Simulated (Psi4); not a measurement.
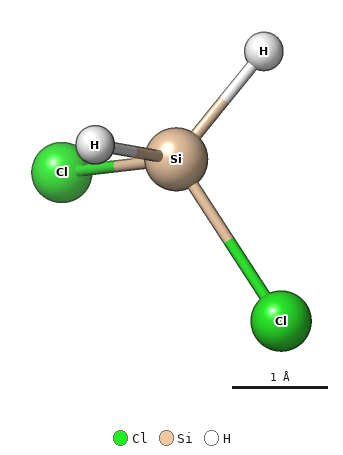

Figure 1. The structure (ball-and-stick view, seen at a tilt).

**Single-point calculation, with input and output: SiH2Cl2**

The run: single-point calculation of SiH2Cl2, SMILES Cl[SiH2]Cl. Method and program: BB1K/aug-cc-pV(T+d)Z, RKS (Psi4 1.11).

The geometry comes from this level: PBE0-D4/def2-TZVP.

### The input (cl2h2si.json)
```
{
  "schema_name": "qcschema_input",
  "schema_version": 1,
  "molecule": {
    "schema_name": "qcschema_molecule",
    "schema_version": 2,
    "symbols": ["Cl", "Si", "Cl", "H", "H"],
    "geometry": [-1.95794524, -0.74341826, 3.04113625, 0.25851453, -0.13549336, -0.05461309, -1.51026912, 2.26162423, -2.50199739, 0.6651836, -2.57418493, -1.34397322, 2.63900253, 1.05182156, 0.78121278],
    "molecular_charge": 0,
    "molecular_multiplicity": 1,
    "fix_symmetry": "c1"
  },
  "driver": "energy",
  "model": {
    "method": "bb1k",
    "basis": "aug-cc-pV(T+d)Z"
  },
  "keywords": {
    "reference": "rks",
    "e_convergence": 1e-05
  }
}
```

Launch command:
```bash
psi4 --qcschema cl2h2si.json -n 1 --memory 1600MB
```

### Log
```
Psi4 1.11 release

   => Loading Basis Set <=

    Name: AUG-CC-PV(T+D)Z
    Role: ORBITAL
    Keyword: BASIS

         ---------------------------------------------------------
                                   SCF
                              RKS Reference
                        1 Threads,   1525 MiB Core
         ---------------------------------------------------------

  ==> Geometry <==

    Molecular point group: c1
    Full point group: C1

    Geometry (in Bohr), charge = 0, multiplicity = 1:

       Center              X                  Y                   Z               Mass
    ------------   -----------------  -----------------  -----------------  -----------------
         CL          -0.850002869154    -1.221401072381     2.873439365973    34.968852682000
         SI           1.366456900846    -0.613476172381    -0.222309974027    27.976926534650
         CL          -0.402326749154     1.783641417619    -2.669694274027    34.968852682000
         H            1.773125970846    -3.052167742381    -1.511670104027     1.007825032230
         H            3.746944900846     0.573838747619     0.613515895973     1.007825032230

  Running in c1 symmetry.

  Rotational constants: A =      0.47199  B =      0.08485  C =      0.07384 [cm^-1]
  Rotational constants: A =  14149.76772  B =   2543.71561  C =   2213.57312 [MHz]
  Nuclear repulsion =  191.963421061022530

  Charge       = 0
  Multiplicity = 1
  Electrons    = 50
  Nalpha       = 25
  Nbeta        = 25

  ==> Algorithm <==

  SCF Algorithm Type is DF.
  DIIS enabled.
  MOM disabled.
  Fractional occupation disabled.
  Guess Type is SAD.
  Energy threshold   = 1.00e-05
  Density threshold  = 1.00e-06
  Integral threshold = 1.00e-12

  ==> Primary Basis <==

  Basis Set: AUG-CC-PV(T+D)Z
    Blend: AUG-CC-PV(T+D)Z
    Number of shells: 69
    Number of basis functions: 211
    Number of Cartesian functions: 245
    Spherical Harmonics?: true
    Max angular momentum: 3

  ==> DFT Potential <==

   => LibXC <=

    Version 7.1.2

   => Composite Functional: BB1K <=

    BB1K Hyb-GGA Exchange-Correlation Functional

    Deriv               =              1
    GGA                 =           TRUE
    Meta                =           TRUE

    Exchange Hybrid     =           TRUE
    MP2 Hybrid          =          FALSE

   => Exchange Functionals <=

    0.5800         Becke 88

   => Exact (HF) Exchange <=

    0.4200               HF

   => Correlation Functionals <=

    1.0000   Becke correlation 95

   => LibXC Density Thresholds  <==

    XC_HYB_MGGA_XC_BB1K:  1.00E-14

   => Molecular Quadrature <=

    Radial Scheme          =       TREUTLER
    Pruning Scheme         =           NONE
    Nuclear Scheme         =       TREUTLER

    Blocking Scheme        =         OCTREE
    BS radius alpha        =              1
    Pruning alpha          =              1
    Radial Points          =             75
    Spherical Points       =            302
    Total Points           =         110156
    Total Blocks           =            892
    Max Points             =            256
    Max Functions          =            211
    Weights Tolerance      =       1.00E-15

   => Loading Basis Set <=

    Name: (AUG-CC-PV(T+D)Z AUX)
    Role: JKFIT
    Keyword: DF_BASIS_SCF

  ==> Integral Setup <==

  DFHelper Memory: AOs need 0.186 GiB; user supplied 0.186 GiB.
  SCF_SUBTYPE=INCORE selected. In-core MEM_DF algorithm will be used.
  Using in-core AOs.

  ==> MemDFJK: Density-Fitted J/K Matrices <==

    J tasked:                   Yes
    K tasked:                   Yes
    wK tasked:                   No
    Memory [MiB]:               190
    Algorithm:                 Core
    Schwarz Cutoff:           1E-12
    Mask sparsity (%):       0.4897
    Fitting Condition:        1E-10

   => Auxiliary Basis Set <=

  Basis Set: (AUG-CC-PV(T+D)Z AUX)
    Blend: AUG-CC-PVTZ-JKFIT
    Number of shells: 154
    Number of basis functions: 530
    Number of Cartesian functions: 650
    Spherical Harmonics?: true
    Max angular momentum: 4

  Cached 50.0% of DFT collocation blocks in 0.737 [GiB].

  Minimum eigenvalue in the overlap matrix is 7.5228621863E-05.
  Reciprocal condition number of the overlap matrix is 8.5840690070E-06.
    Using symmetric orthogonalization.

  ==> Pre-Iterations <==

  SCF Guess: Superposition of Atomic Densities via on-the-fly atomic UHF (no occupation information).

   -------------------------
    Irrep   Nso     Nmo
   -------------------------
     A        211     211
   -------------------------
    Total     211     211
   -------------------------

  ==> Iterations <==

                           Total Energy        Delta E     RMS |[F,P]|

   @DF-RKS iter SAD: -1211.18049208241405   -1.21118e+03   0.00000e+00
   @DF-RKS iter   1: -1211.35962213841594   -1.79130e-01   1.49172e-03 ADIIS/DIIS
   @DF-RKS iter   2: -1211.38214529796210   -2.25232e-02   8.48427e-04 ADIIS/DIIS
   @DF-RKS iter   3: -1211.39364898254303   -1.15037e-02   1.16035e-04 ADIIS/DIIS
   @DF-RKS iter   4: -1211.39388321256433   -2.34230e-04   2.82843e-05 DIIS
   @DF-RKS iter   5: -1211.39389941608761   -1.62035e-05   1.01296e-05 DIIS
   @DF-RKS iter   6: -1211.39390186087439   -2.44479e-06   1.36393e-06 DIIS
   @DF-RKS iter   7: -1211.39390190033009   -3.94557e-08   4.52255e-07 DIIS
  Energy and wave function converged.

  ==> Post-Iterations <==

   Electrons on quadrature grid:
      Ntotal   =   49.9999836265 ; deviation = -1.637e-05

    Orbital Energies [Eh]
    ---------------------

    Doubly Occupied:

       1A   -102.473840     2A   -102.473834     3A    -66.939042
       4A     -9.774638     5A     -9.774630     6A     -7.456238
       7A     -7.456230     8A     -7.452261     9A     -7.452254
      10A     -7.452047    11A     -7.452039    12A     -5.582591
      13A     -3.874862    14A     -3.873467    15A     -3.871374
      16A     -0.930266    17A     -0.905816    18A     -0.605782
      19A     -0.462005    20A     -0.458499    21A     -0.458427
      22A     -0.391208    23A     -0.389037    24A     -0.376868
      25A     -0.363561

    Virtual:

      26A      0.007033    27A      0.009243    28A      0.009590
      29A      0.033757    30A      0.047595    31A      0.052842
      32A      0.055509    33A      0.055658    34A      0.078557
      35A      0.080835    36A      0.088314    37A      0.097351
      38A      0.099942    39A      0.124875    40A      0.125170
      41A      0.134392    42A      0.149890    43A      0.153582
      44A      0.178186    45A      0.181071    46A      0.181634
      47A      0.186065    48A      0.196387    49A      0.196849
      50A      0.220711    51A      0.244020    52A      0.246866
      53A      0.256623    54A      0.274133    55A      0.280331
      56A      0.301110    57A      0.309693    58A      0.337006
      59A      0.339407    60A      0.353739    61A      0.354383
      62A      0.387148    63A      0.408928    64A      0.421126
      65A      0.440880    66A      0.442571    67A      0.468028
      68A      0.468552    69A      0.469203    70A      0.497602
      71A      0.497906    72A      0.513233    73A      0.526095
      74A      0.548719    75A      0.554964    76A      0.556420
      77A      0.580220    78A      0.594410    79A      0.600259
      80A      0.623116    81A      0.629530    82A      0.660090
      83A      0.684401    84A      0.697549    85A      0.720809
      86A      0.732826    87A      0.736124    88A      0.746814
      89A      0.753956    90A      0.768280    91A      0.771558
      92A      0.785296    93A      0.804049    94A      0.814477
      95A      0.828206    96A      0.829556    97A      0.881915
      98A      0.933490    99A      0.939861   100A      0.948748
     101A      0.962851   102A      0.973170   103A      0.973202
     104A      1.016152   105A      1.019045   106A      1.055406
     107A      1.064522   108A      1.087801   109A      1.117000
     110A      1.120924   111A      1.145841   112A      1.182155
     113A      1.201893   114A      1.208799   115A      1.223888
     116A      1.237569   117A      1.252858   118A      1.258949
     119A      1.267533   120A      1.287239   121A      1.294553
     122A      1.314281   123A      1.326729   124A      1.349659
     125A      1.373012   126A      1.406970   127A      1.415386
     128A      1.440013   129A      1.466674   130A      1.562381
     131A      1.589066   132A      1.604477   133A      1.686292
     134A      1.692243   135A      1.697378   136A      1.711444
     137A      1.733886   138A      1.770767   139A      1.803396
     140A      1.803564   141A      1.875115   142A      1.954828
     143A      2.086612   144A      2.112355   145A      2.112881
     146A      2.148948   147A      2.229994   148A      2.280794
     149A      2.299876   150A      2.316343   151A      2.343790
     152A      2.353191   153A      2.519369   154A      2.544896
     155A      2.555130   156A      2.630664   157A      2.683219
     158A      2.685172   159A      2.725933   160A      2.785590
     161A      2.817950   162A      2.821805   163A      2.835436
     164A      2.873509   165A      2.902623   166A      2.911532
     167A      2.936337   168A      2.971214   169A      2.981416
     170A      2.992879   171A      2.995288   172A      3.039554
     173A      3.070123   174A      3.125738   175A      3.357440
     176A      3.406641   177A      3.469251   178A      3.748537
     179A      3.775345   180A      3.796165   181A      3.827359
     182A      3.835357   183A      3.908776   184A      3.916630
     185A      3.968104   186A      4.079409   187A      4.110081
     188A      4.249507   189A      4.307973   190A      4.379203
     191A      4.389447   192A      4.506062   193A      4.679218
     194A      4.690227   195A      4.708612   196A      5.211707
     197A      5.341706   198A      5.702729   199A      5.979962
     200A      6.523958   201A      7.208394   202A      8.341375
     203A      8.350097   204A      8.355828   205A      8.364738
     206A      8.408882   207A      8.467925   208A      8.470882
     209A      8.529628   210A      8.555631   211A      8.599860

    Final Occupation by Irrep:
              A
    DOCC [    25 ]
    NA   [    25 ]
    NB   [    25 ]

  @DF-RKS Final Energy: -1211.39390190033009

   => Energetics <=

    Nuclear Repulsion Energy =            191.9634210610225296
    One-Electron Energy =               -2056.0455913106507069
    Two-Electron Energy =                 699.0613910993773743
    DFT Exchange-Correlation Energy =     -46.3731227500793537
    Empirical Dispersion Energy =           0.0000000000000000
    VV10 Nonlocal Energy =                  0.0000000000000000
    Total Energy =                      -1211.3939019003300928

Computation Completed

Properties will be evaluated at   0.000000,   0.000000,   0.000000 [a0]

Properties computed using the SCF density matrix

 Multipole Moments:

 ------------------------------------------------------------------------------------
     Multipole            Electronic (a.u.)      Nuclear  (a.u.)        Total (a.u.)
 ------------------------------------------------------------------------------------

 L = 1.  Multiply by 2.5417464519 to convert [e a0] to [Debye]
 Dipole X            :         -2.9259278            3.3608640            0.4349362
 Dipole Y            :          1.3137178           -1.5089095           -0.1951917
 Dipole Z            :          0.4759773           -0.5468273           -0.0708500
 Magnitude           :                                                    0.4819637

 ------------------------------------------------------------------------------------

	total time  =         14 seconds =       0.23 minutes

    Psi4 run time: 0:00:13.76
```

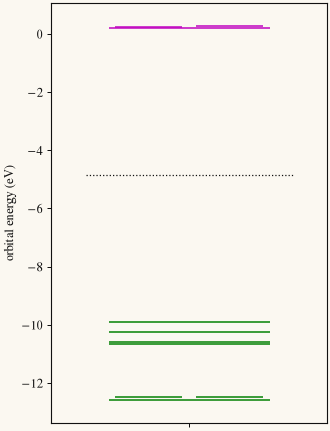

Figure 2. Orbital energies near the frontier; the dotted line parts filled from empty levels, and levels within 0.02 eV of each other stand side by side. Highest filled −9.89 eV, lowest empty 0.19 eV, 10.08 eV apart.

### Key numbers

| quantity | value |
| --- | --- |
| outcome | converged |
| total energy | −1211.393902 hartree |
| basis functions | 211 |
| HOMO | −9.89 eV |
| LUMO | 0.19 eV |
| dipole moment | 1.23 D |
| hardware | 1 thread of Intel Xeon (Granite Rapids), 64 GiB of memory available, shared host |
| wall time | 15 s |
| peak memory | 1.2 GiB |

### Notes

Settings chosen away from the usual ones: e_convergence set to 1e-05.
